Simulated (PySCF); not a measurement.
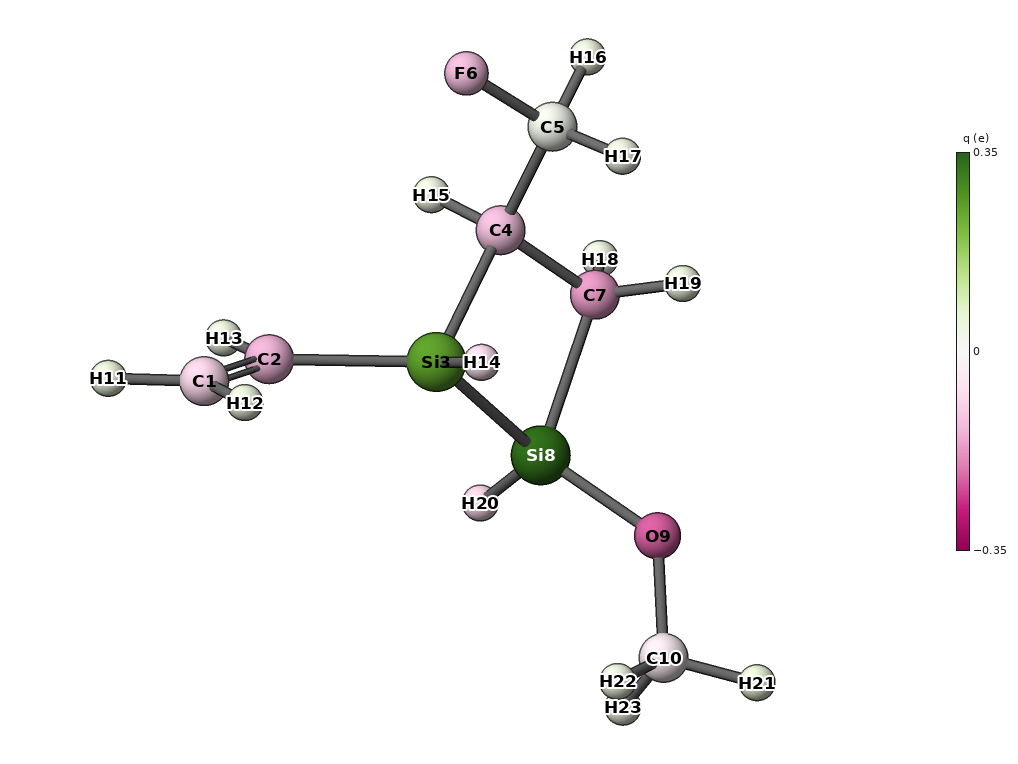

Atoms are coloured by their Hirshfeld charges. The geometry was computed by an optimisation with GFN2-xTB. No frequency run is at hand to confirm it as a minimum. Level of theory: PBE0/pcSseg-1, gas phase (PySCF 2.14.0).

**Which atom carries the highest charge (most positive or least negative)?**

Si8 (0.33 e).

**And the lowest?**

O9 (−0.23 e).

List the Hirshfeld charges.

| atom | value (e) |
| --- | --- |
| C1 | −0.08 |
| C2 | −0.14 |
| Si3 | 0.25 |
| C4 | −0.12 |
| C5 | 0.02 |
| F6 | −0.13 |
| C7 | −0.17 |
| Si8 | 0.33 |
| O9 | −0.23 |
| C10 | −0.03 |
| H11 | 0.05 |
| H12 | 0.04 |
| H13 | 0.04 |
| H14 | −0.07 |
| H15 | 0.04 |
| H16 | 0.04 |
| H17 | 0.04 |
| H18 | 0.03 |
| H19 | 0.04 |
| H20 | −0.08 |
| H21 | 0.05 |
| H22 | 0.04 |
| H23 | 0.04 |

The geometry is semi-empirical. Around Si such bond lengths and angles can be off by a tenth of an ångström or more and by several degrees, and values that hang on the shape move with them.

Timing: the PBE0/pcSseg-1 NMR shielding run behind this (23 atoms in its input) took 2.5 min of wall time on one thread of Arm Neoverse N1, with a peak memory of 1.2 GiB. The host was shared with other jobs, which can slow a run.
